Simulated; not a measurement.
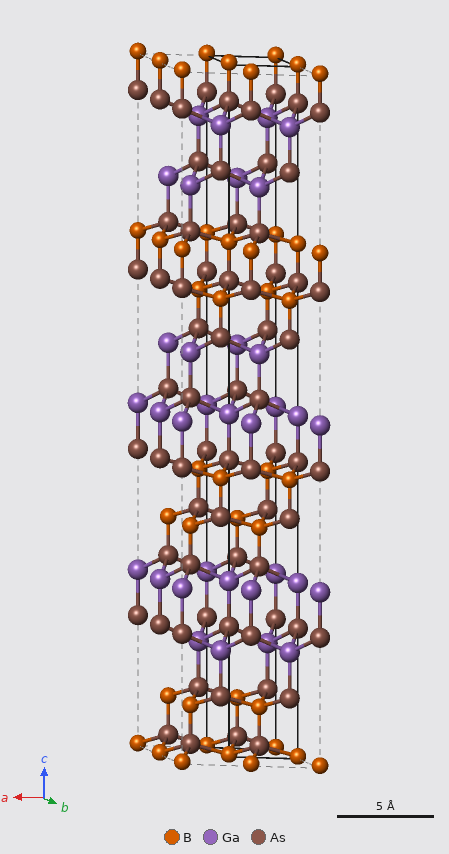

The image is a ball-and-stick drawing of a crystal, viewed from a general direction. The conventional unit cell (solid box) is repeated to 2×2×1 cells.

GaBAs2, space group R3m (No. 160), a = 3.70 Å, b = 3.70 Å, c = 36.71 Å, α = 90.00°, β = 90.00°, γ = 120.00°.

Calculation details: unnamed code, difference of finished runs, DFT, PBE0, plane waves, PAW; 420 eV cutoff.

### Metal or not?

A semiconductor at this level, with a gap of 1.64 eV.

The model was built from a structure type filled with these elements by a generator (whether the compound takes this form wasn't checked). Earlier steps of the study may have refined or changed the cell and positions. The program was used for an electronic-structure calculation on it.
